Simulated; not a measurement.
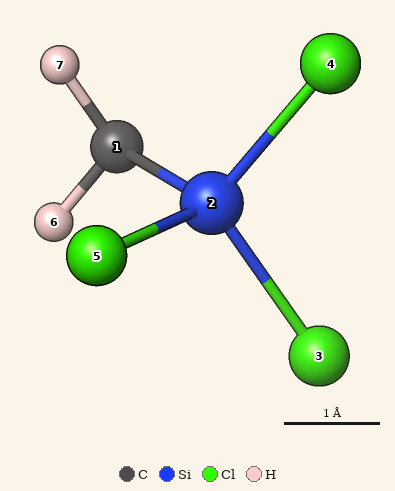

The input geometry (ball-and-stick view, seen at a tilt; atoms are numbered from 1 in the order of the input). Bond lengths as drawn: Cl–Si 2.04 Å, C–H 1.09 Å and C–Si 1.84 Å.

# CH2Cl3Si: geometry relaxation

System: CH2Cl3Si, multiplicity 2.
Method: B3LYP/def2-SVP, UKS.

Figures and captions count atoms from 1; the log counts them from 0 in places.

Output
```
The last accepted step is kept in runs//last_step.txt (removed where the run ends without a failure and the disk answers)
Functional definition: B3LYP
  name "B3LYP"
  parameter a0 = 0.2
  parameter ax = 0.72
  parameter ac = 0.81
  exchange = (1 - a0 - ax)*slater_x + ax*b88_x + a0*exact_x
  correlation = (1 - ac)*vwn_rpa_c + ac*lyp_c
960 factors; integrals over basis functions are off by at most 3.6e-4 eV
mean field evaluation 1: about -46498.3618 eV, gradient 3.1e1 eV
mean field evaluation 2: about -46493.5852 eV, gradient 4.0e1 eV
mean field evaluation 4: about -46503.9971 eV, gradient 1.6e0 eV
mean field evaluation 8: about -46504.0169 eV, gradient 2.6e-1 eV
mean field evaluation 16: about -46504.0173 eV, gradient 1.1e-4 eV
mean field -46504.01729575 eV, -1708.9911140637 hartree, gradient 3.1e-5 eV, S^2 0.752910; 0 other end points of the search recorded, 0 dependent functions left out
the calculation of the forces begins
reference -46504.01752903 eV, -1708.9911226366 hartree; 37, 36 occupied and 59, 60 virtual orbitals, 960 factors
relax step   1: F+E_penalty+E_count = -46504.01729575 eV  Δ(F+E_penalty+E_count) = +0.000e0 eV  max|allowed force component| = 1.664e0 eV/Å  Δτ_max = 0.0000 Å  (30 SCF iters, accepted)
these checks for a lower state are left out or cut short: starts, cluster_reference, orbital_swaps, neighbouring_geometries, increment
960 factors; integrals over basis functions are off by at most 5.0e-4 eV
mean field -46504.25487977 eV, -1708.9998451154 hartree, gradient 1.6e-5 eV, S^2 0.753604; 0 other end points of the search recorded, 0 dependent functions left out
the calculation of the forces begins
reference -46504.25512182 eV, -1708.9998540105 hartree; 37, 36 occupied and 59, 60 virtual orbitals, 960 factors
relax step   2: F+E_penalty+E_count = -46504.25487977 eV  Δ(F+E_penalty+E_count) = -2.376e-1 eV  max|allowed force component| = 1.056e0 eV/Å  Δτ_max = 0.1659 Å  (31 SCF iters, accepted)
these checks for a lower state are left out or cut short: starts, cluster_reference, orbital_swaps, neighbouring_geometries, increment
960 factors; integrals over basis functions are off by at most 5.0e-4 eV
mean field evaluation 32: about -46504.3437 eV, gradient 1.5e-5 eV
mean field -46504.34369198 eV, -1709.0031089039 hartree, gradient 1.5e-5 eV, S^2 0.753461; 0 other end points of the search recorded, 0 dependent functions left out
the calculation of the forces begins
reference -46504.34393714 eV, -1709.0031179133 hartree; 37, 36 occupied and 59, 60 virtual orbitals, 960 factors
relax step   3: F+E_penalty+E_count = -46504.34369198 eV  Δ(F+E_penalty+E_count) = -8.881e-2 eV  max|allowed force component| = 6.043e-1 eV/Å  Δτ_max = 0.0951 Å  (30 SCF iters, accepted)
these checks for a lower state are left out or cut short: starts, cluster_reference, orbital_swaps, neighbouring_geometries, increment
960 factors; integrals over basis functions are off by at most 4.9e-4 eV
mean field -46504.37882348 eV, -1709.0043999629 hartree, gradient 2.0e-5 eV, S^2 0.753253; 0 other end points of the search recorded, 0 dependent functions left out
the calculation of the forces begins
reference -46504.37906912 eV, -1709.0044089897 hartree; 37, 36 occupied and 59, 60 virtual orbitals, 960 factors
relax step   4: F+E_penalty+E_count = -46504.37882348 eV  Δ(F+E_penalty+E_count) = -3.513e-2 eV  max|allowed force component| = 6.539e-2 eV/Å  Δτ_max = 0.1084 Å  (31 SCF iters, accepted)
these checks for a lower state are left out or cut short: starts, cluster_reference, orbital_swaps, neighbouring_geometries, increment
960 factors; integrals over basis functions are off by at most 4.9e-4 eV
mean field -46504.37926425 eV, -1709.0044161609 hartree, gradient 1.1e-5 eV, S^2 0.753257; 0 other end points of the search recorded, 0 dependent functions left out
the calculation of the forces begins
reference -46504.37950950 eV, -1709.0044251737 hartree; 37, 36 occupied and 59, 60 virtual orbitals, 960 factors
relax step   5: F+E_penalty+E_count = -46504.37926425 eV  Δ(F+E_penalty+E_count) = -4.408e-4 eV  max|allowed force component| = 1.663e-2 eV/Å  Δτ_max = 0.0093 Å  (26 SCF iters, accepted)
these checks for a lower state are left out or cut short: starts, cluster_reference, orbital_swaps, neighbouring_geometries, increment
960 factors; integrals over basis functions are off by at most 4.9e-4 eV
mean field -46504.37930028 eV, -1709.0044174848 hartree, gradient 7.9e-5 eV, S^2 0.753257; 0 other end points of the search recorded, 0 dependent functions left out
the calculation of the forces begins
reference -46504.37954559 eV, -1709.0044264999 hartree; 37, 36 occupied and 59, 60 virtual orbitals, 960 factors
relax step   6: F+E_penalty+E_count = -46504.37930028 eV  Δ(F+E_penalty+E_count) = -3.603e-5 eV  max|allowed force component| = 2.289e-3 eV/Å  Δτ_max = 0.0022 Å  (22 SCF iters, accepted)
960 factors; integrals over basis functions are off by at most 4.9e-4 eV
mean field evaluation 64: about -46504.3793 eV, gradient 2.2e-4 eV
```

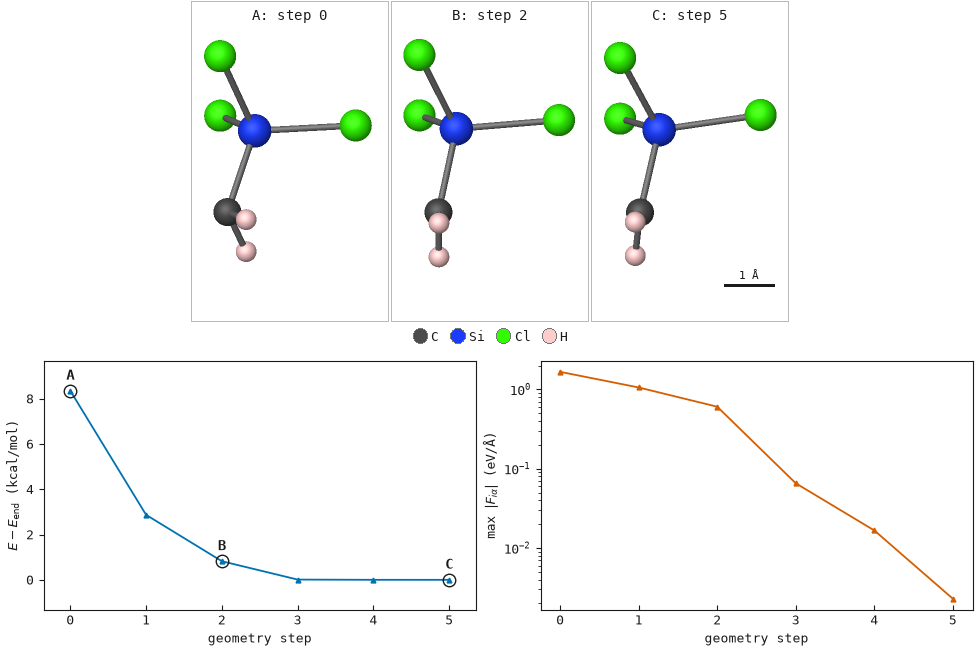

Frames of the relaxation (ball-and-stick view, seen at an oblique angle) above the curves, on which the letters mark them (the first geometry is step 0 here and step 1 in the log).

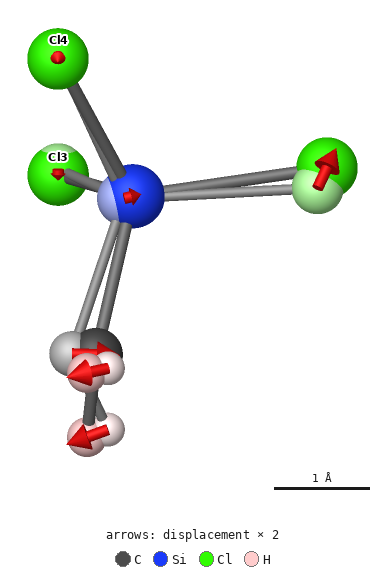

Start (faint) and end (solid) with the displacements as red arrows, magnified 2 times (ball-and-stick view, seen at an oblique angle). The two geometries are laid on each other by the best rigid fit. Over 5 geometry steps the energy falls by 8.35 kcal/mol. The largest force component goes from 1.7 to 0.0023 eV/Å. The atom that moves furthest after the best rigid fit is C1 (0.25 Å). By element the largest moves are C 0.25 Å, Cl 0.25 Å, H 0.23 Å, Si 0.09 Å. Among the contacts that change: Si2–Cl5 2.039 → 2.069 Å, Si2–Cl3 2.039 → 2.064 Å, C1–Si2 1.841 → 1.831 Å. Among the angles that change: Si2–C1–H6 110.0° → 121.8°, H6–C1–H7 109.0° → 116.4°. (Atoms are counted from 1 in the order of the input.)

```
mean field -46504.37930028 eV, -1709.0044174848 hartree, gradient 7.9e-5 eV, S^2 0.753257; 1 other end points of the search recorded, 0 dependent functions left out
the calculation of the forces begins
reference -46504.37954559 eV, -1709.0044264999 hartree; 37, 36 occupied and 59, 60 virtual orbitals, 960 factors
Total energy: -46504.37954559 eV, -1709.0044264999 hartree
Atom 0 at    -0.716798    -0.024694     0.697178 Å, force    -0.000272     0.000375     0.000282 eV/Å
Atom 1 at     0.592557     0.286190    -0.543705 Å, force    -0.001006    -0.001892     0.000814 eV/Å
Atom 2 at     2.345566    -0.642328     0.026488 Å, force     0.000994    -0.000560     0.000511 eV/Å
Atom 3 at     0.005246    -0.427615    -2.389204 Å, force    -0.000527    -0.000420    -0.001054 eV/Å
Atom 4 at     0.972139     2.311303    -0.731480 Å, force     0.000026     0.002289     0.000180 eV/Å
Atom 5 at    -0.484666    -0.157028     1.759182 Å, force     0.000206     0.000125    -0.000556 eV/Å
Atom 6 at    -1.777444    -0.037728     0.424941 Å, force     0.000578     0.000084    -0.000176 eV/Å
Dipole moment:    -0.286793    -0.062143     0.272330 e Å
```

Trajectory as extended XYZ (Å, eV, eV/Å), 6 frames, from step=1 to step=6
```
7
Properties=species:S:1:pos:R:3:forces:R:3 step=1 energy=-46504.01730
C    -0.7289   -0.2796    0.6861    0.4368   1.6637  -0.2739
Si    0.5689    0.1979   -0.5287   -0.0897  -0.8656   0.0100
Cl    2.3604   -0.6400   -0.0336    0.5127  -0.1963   0.1720
Cl    0.0659   -0.4295   -2.4022   -0.1703  -0.1337  -0.5331
Cl    0.8012    2.2230   -0.5738   -0.0289   0.6115   0.0824
H    -0.4483    0.0611    1.6848   -0.0339  -0.5672   0.5768
H    -1.6826    0.1752    0.4108   -0.6267  -0.5123  -0.0342
7
Properties=species:S:1:pos:R:3:forces:R:3 step=2 energy=-46504.25488
C    -0.7121   -0.1145    0.6846   -0.6067   0.5462   0.6355
Si    0.6150    0.1831   -0.5746   -0.3340   0.0272   0.3261
Cl    2.4280   -0.6579   -0.0310   -0.2413   0.0337  -0.0908
Cl    0.0641   -0.4410   -2.4712    0.0848   0.0039   0.2458
Cl    0.8253    2.2454   -0.5950    0.1509   0.0534  -0.1415
H    -0.4891   -0.0137    1.7890   -0.0784  -0.2812  -1.0565
H    -1.7945    0.1068    0.4416    1.0247  -0.3832   0.0814
7
Properties=species:S:1:pos:R:3:forces:R:3 step=3 energy=-46504.34369
C    -0.7155   -0.0577    0.6930   -0.3266   0.0841   0.3238
Si    0.6048    0.2297   -0.5606   -0.2103   0.1403   0.2164
Cl    2.3888   -0.6585   -0.0261   -0.0630   0.0092   0.0265
Cl    0.0577   -0.4446   -2.4323   -0.0279   0.0059   0.0628
Cl    0.8893    2.2842   -0.6537    0.0838  -0.0578  -0.0863
H    -0.4926   -0.0827    1.7841   -0.0503  -0.0611  -0.6043
H    -1.7959    0.0377    0.4390    0.5944  -0.1206   0.0610
7
Properties=species:S:1:pos:R:3:forces:R:3 step=4 energy=-46504.37882
C    -0.7139   -0.0258    0.6943   -0.0654  -0.0031   0.0630
Si    0.5938    0.2864   -0.5449    0.0199  -0.0450  -0.0232
Cl    2.3466   -0.6467    0.0227   -0.0119   0.0243  -0.0020
Cl    0.0087   -0.4322   -2.3905    0.0037   0.0229   0.0141
Cl    0.9657    2.3130   -0.7251    0.0133   0.0040  -0.0125
H    -0.4880   -0.1528    1.7583    0.0356  -0.0030  -0.0039
H    -1.7763   -0.0338    0.4287    0.0048  -0.0002  -0.0356
7
Properties=species:S:1:pos:R:3:forces:R:3 step=5 energy=-46504.37926
C    -0.7169   -0.0245    0.6973    0.0050  -0.0054  -0.0053
Si    0.5926    0.2845   -0.5439   -0.0069   0.0084   0.0074
Cl    2.3464   -0.6411    0.0271    0.0044  -0.0101  -0.0001
Cl    0.0048   -0.4263   -2.3899   -0.0006  -0.0096  -0.0053
Cl    0.9716    2.3092   -0.7312    0.0023   0.0166  -0.0007
H    -0.4846   -0.1565    1.7592   -0.0001  -0.0001   0.0041
H    -1.7774   -0.0372    0.4249   -0.0041   0.0003   0.0000
7
Properties=species:S:1:pos:R:3:forces:R:3 step=6 energy=-46504.37930
C    -0.7168   -0.0247    0.6972   -0.0003   0.0004   0.0003
Si    0.5926    0.2862   -0.5437   -0.0010  -0.0019   0.0008
Cl    2.3456   -0.6423    0.0265    0.0010  -0.0006   0.0005
Cl    0.0052   -0.4276   -2.3892   -0.0005  -0.0004  -0.0011
Cl    0.9721    2.3113   -0.7315    0.0000   0.0023   0.0002
H    -0.4847   -0.1570    1.7592    0.0002   0.0001  -0.0006
H    -1.7774   -0.0377    0.4249    0.0006   0.0001  -0.0002
```

This output came from the following input.

Input file
```yaml
crystal:
  periodic: [false, false, false]
  atoms:
    - {symbol: C, position_ang: [-0.728900, -0.279600, 0.686100]}
    - {symbol: Si, position_ang: [0.568900, 0.197900, -0.528700]}
    - {symbol: Cl, position_ang: [2.360400, -0.640000, -0.033600]}
    - {symbol: Cl, position_ang: [0.065900, -0.429500, -2.402200]}
    - {symbol: Cl, position_ang: [0.801200, 2.223000, -0.573800]}
    - {symbol: H, position_ang: [-0.448300, 0.061100, 1.684800]}
    - {symbol: H, position_ang: [-1.682600, 0.175200, 0.410800]}
basis:
  gaussian:
    orbitals: def2-SVP
total_charge: 0
magnetization:
  spin_polarized: true
  initial_magnetization: 1
hamiltonian:
  xc: {name: B3LYP}
relax: {}
```

Launch command:
```bash
dft run run.yaml --threads 1 --pin off --max-ram 3480MiB --events-out events.jsonl --progress --plain --runs-dir runs
```

Summary

```csv
quantity,value
outcome,converged
total energy,−1709.004426 hartree
basis functions,96
largest force,0.002 eV/Å
⟨S²⟩,0.753
SCF solution under orbital rotations,stable
dipole moment,1.92 D
hardware,"1 thread of Arm Neoverse V2, 24 GiB of memory available, shared host"
wall time,42 s
peak memory,0.31 GiB
```
